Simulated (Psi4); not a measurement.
# M06-L/def2-SVP run of C3H5NO (methoxyacetonitrile)

Aim: the vertical ionisation energy of C3H5NO (methoxyacetonitrile) at M06-L/def2-SVP, from 2 runs. 

The calculation is run with Psi4 1.11.

## Step 1: The molecule

C3H5NO: 10 atoms, total charge 0, spin state singlet. As SMILES, `COCC#N`. The shape is that of a PBE0-D4/def2-TZVP optimisation. This is one conformer, not always the lowest.

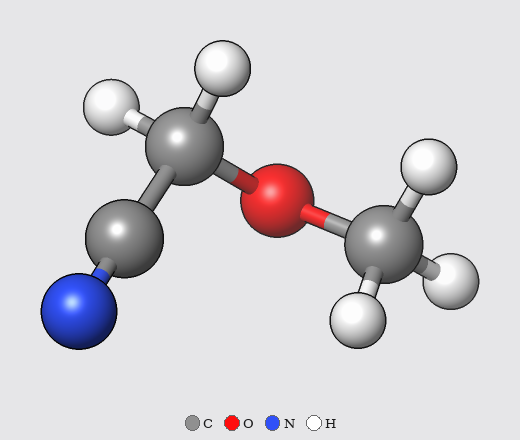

Viewed from a chosen angle; carbon grey, oxygen red, nitrogen blue, hydrogen white.

## Step 2: The energy at M06-L/def2-SVP

run_ase.py reads:

```python
import numpy as np
from ase.calculators.psi4 import Psi4
from ase import Atoms

mol = Atoms(['C', 'O', 'C', 'C', 'N', 'H', 'H', 'H', 'H', 'H'], positions=[
    [-1.341100, 0.199110, 0.152100],
    [-0.473260, -0.302690, -0.840000],
    [0.797320, -0.604320, -0.357810],
    [1.540660, 0.584770, 0.085690],
    [2.106760, 1.520210, 0.439110],
    [-2.304540, 0.364860, -0.326950],
    [-0.975200, 1.147050, 0.563190],
    [-1.463610, -0.521860, 0.970710],
    [1.353170, -1.076370, -1.170700],
    [0.759830, -1.310760, 0.484670],
])
calc = Psi4(atoms=mol, method='m06-l', basis='def2-SVP', memory='2200MB', num_threads=1, charge=0, multiplicity=1, label='c3h5no', reference='rks')
calc.psi4.set_options({'puream': True, 'e_convergence': 1e-09, 'd_convergence': 1e-08, 'scf_type': 'pk', 'dft_radial_points': 99, 'dft_spherical_points': 590})
mol.calc = calc

print(f'energy: {mol.get_potential_energy():.6f} eV')
```

Started as:

```
python run_ase.py
```

c3h5no.dat:

```text
[...]
  Running in c1 symmetry.
[...]
  Nuclear repulsion =  160.882146467237931
[...]
  Multiplicity = 1
[...]
  Nalpha       = 19
  Nbeta        = 19
[...]
    Number of basis functions: 95
[...]
   @RKS iter   1:  -246.77703500187366   -4.06962e-01   7.40388e-03 ADIIS/DIIS
[...]
   @RKS iter  13:  -247.03980778740544   -7.67386e-13   2.40720e-09 DIIS
[...]
    Orbital Energies [Eh]
    ---------------------
    Doubly Occupied:
       1A    -19.002830     2A    -14.187113     3A    -10.162321
       4A    -10.120355     5A    -10.102944     6A     -1.033865
       7A     -0.862207     8A     -0.732138     9A     -0.644454
      10A     -0.512268    11A     -0.482729    12A     -0.476335
      13A     -0.408169    14A     -0.383815    15A     -0.336784
      16A     -0.326427    17A     -0.319881    18A     -0.301271
      19A     -0.257789
[...]
  @RKS Final Energy:  -247.03980778740544
   => Energetics <=
    Nuclear Repulsion Energy =            160.8821464672379307
    One-Electron Energy =                -652.6246020869590438
    Two-Electron Energy =                 278.2593097531315607
    DFT Exchange-Correlation Energy =     -33.5566619208158841
    Empirical Dispersion Energy =           0.0000000000000000
    VV10 Nonlocal Energy =                  0.0000000000000000
    Total Energy =                       -247.0398077874054366
[...]
 Multipole Moments:
 ------------------------------------------------------------------------------------
     Multipole            Electronic (a.u.)      Nuclear  (a.u.)        Total (a.u.)
 ------------------------------------------------------------------------------------
 L = 1.  Multiply by 2.5417464519 to convert [e a0] to [Debye]
 Dipole X            :          3.8337516           -4.5366545           -0.7029029
 Dipole Y            :          1.4480756           -2.4505091           -1.0024335
 Dipole Z            :         -0.9383665            1.0244646            0.0860981
 Magnitude           :                                                    1.2273378
[...]
```

On the terminal:

```text
energy: -6722.295573 eV
```

Wall time 81 s (1 thread of Intel Xeon Platinum 8259CL at 2.50GHz (Skylake/Cascade Lake), shared host); peak memory 1.2 GiB.

## Step 3: The doublet cation, same level

calc.py reads:

```python
import psi4

psi4.set_memory('2200 MB')
psi4.set_num_threads(1)
psi4.set_output_file('psi4.out', False)

mol = psi4.geometry("""
1 2
C     -2.53431171     0.37626337     0.28742734
O     -0.89433179    -0.57200120    -1.58736994
C      1.50671643    -1.14199929    -0.67616290
C      2.91142545     1.10505515     0.16193063
N      3.98119941     2.87278055     0.82979764
H     -4.35494944     0.68948547    -0.61784596
H     -1.84286092     2.16761035     1.06427486
H     -2.76582205    -0.98617248     1.83437605
H      2.55712070    -2.03404451    -2.21230237
H      1.43587060    -2.47697742     0.91589356
units bohr
symmetry c1
no_reorient
no_com
""")

options = {'basis': 'def2-SVP', 'reference': 'uks', 'puream': True, 'e_convergence': 1e-09, 'd_convergence': 1e-08, 'scf_type': 'pk', 'dft_radial_points': 99, 'dft_spherical_points': 590, 'maxiter': 100}
psi4.set_options(options)

result, w = psi4.energy('m06-l', molecule=mol, return_wfn=True)
psi4.oeprop(w, 'DIPOLE', 'WIBERG_LOWDIN_INDICES', 'QUADRUPOLE', title='M06-L')
print(f'm06-l energy: {result:.10f} Eh')
```

Started as:

```
python calc.py
```

psi4.out:

```text
[...]
  Running in c1 symmetry.
[...]
  Nuclear repulsion =  160.882146590897634
[...]
  Multiplicity = 2
[...]
  Nalpha       = 19
  Nbeta        = 18
[...]
    Number of basis functions: 95
[...]
   @UKS iter   1:  -246.42613290986432   -5.60599e-02   6.87729e-03 ADIIS/DIIS
[...]
   @UKS iter  19:  -246.65049022994162   -1.67688e-12   2.95585e-09 DIIS
[...]
   @S^2 Observed:                7.541123203E-01
[...]
    Orbital Energies [Eh]
    ---------------------
    Alpha Occupied:
       1A    -19.373138     2A    -14.427277     3A    -10.410523
       4A    -10.373349     5A    -10.338222     6A     -1.370219
       7A     -1.093032     8A     -0.997214     9A     -0.908622
      10A     -0.790175    11A     -0.768537    12A     -0.741444
      13A     -0.675637    14A     -0.633895    15A     -0.600577
      16A     -0.589307    17A     -0.554708    18A     -0.547821
      19A     -0.534582
    Alpha Virtual:
      20A     -0.254714    21A     -0.219048    22A     -0.151767
      23A     -0.131920    24A     -0.110473    25A     -0.101139
[...]
  @UKS Final Energy:  -246.65049022994162
   => Energetics <=
    Nuclear Repulsion Energy =            160.8821465908976336
    One-Electron Energy =                -642.7348652253566570
    Two-Electron Energy =                 268.3620913086410269
    DFT Exchange-Correlation Energy =     -33.1598629041235924
    Empirical Dispersion Energy =           0.0000000000000000
    VV10 Nonlocal Energy =                  0.0000000000000000
    Total Energy =                       -246.6504902299416244
[...]
 Multipole Moments:
 ------------------------------------------------------------------------------------
     Multipole            Electronic (a.u.)      Nuclear  (a.u.)        Total (a.u.)
 ------------------------------------------------------------------------------------
 L = 1.  Multiply by 2.5417464519 to convert [e a0] to [Debye]
 Dipole X            :        -27.6350329           27.0460815           -0.5889515
 Dipole Y            :        -15.7085942           14.9292710           -0.7793231
 Dipole Z            :          7.2795956           -7.2668095            0.0127862
 Magnitude           :                                                    0.9769196
 L = 2.  Multiply by 1.3450342976 to convert [e a0^2] to [Debye ang]
 Quadrupole XX       :       -273.7760127          258.9763296          -14.7996831
 Quadrupole XY       :        -77.8950977           74.3829265           -3.5121712
[...]
```

The script printed:

```text
m06-l energy: -246.6504902299 Eh
```

It took 2.6 min on 1 thread of Intel Xeon Platinum 8259CL at 2.50GHz (Skylake/Cascade Lake), shared host; peak memory 1.2 GiB.

## Step 4: Summary of results

At M06-L/def2-SVP:

```
                                          quantity          value
                      singlet C3H5NO: total energy  -247.03981 Eh
                     singlet C3H5NO: dipole moment         3.12 D
                       singlet C3H5NO: HOMO energy       -7.01 eV
                       singlet C3H5NO: LUMO energy       -0.45 eV
                     singlet C3H5NO: HOMO–LUMO gap        6.56 eV
                      doublet cation: total energy  -246.65049 Eh
doublet cation: HOMO energy (highest over α and β)      -14.43 eV
 doublet cation: LUMO energy (lowest over α and β)      -13.98 eV
                              doublet cation: ⟨S²⟩          0.754
vertical ionisation energy (to the doublet cation)      10.594 eV
```

**Reading.** Removing an electron at fixed nuclei costs 10.59 eV (244 kcal/mol). −ε(HOMO) before ionisation, 7.01 eV, is 3.58 eV below this ionisation energy.
